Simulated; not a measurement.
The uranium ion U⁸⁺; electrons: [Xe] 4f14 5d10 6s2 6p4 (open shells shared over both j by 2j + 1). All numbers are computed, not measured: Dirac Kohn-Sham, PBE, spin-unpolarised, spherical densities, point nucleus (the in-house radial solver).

```
Z 92
configuration [Hg] 6p4
relativity Dirac
functional pbe,pbe
spin unpolarised
j_filling average
nucleus point
c 137.035999084
```

Wanted: the number of electrons inside radius r (solid) and the radial density 4πr²ρ (dashed).

The count levels off at 84 electrons. Half of them lie within 0.310 bohr, 90 % within 1.05 bohr and 99 % within 2.01 bohr. The radial density has minima at 0.0180, 0.0743 and 0.209 bohr, where the count stands at 2.1, 10.9 and 30.1; these part the shells that the density resolves.

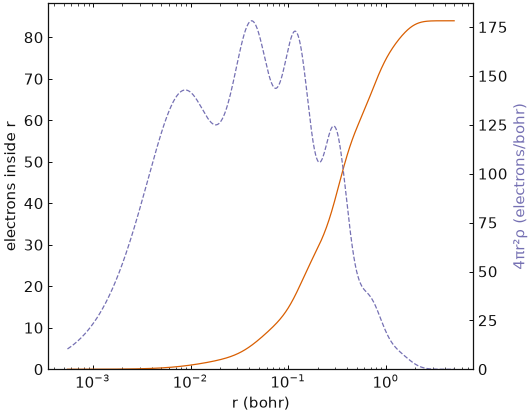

Time and hardware: the run behind this took 0.18 s of wall time on one thread (processor not recorded).
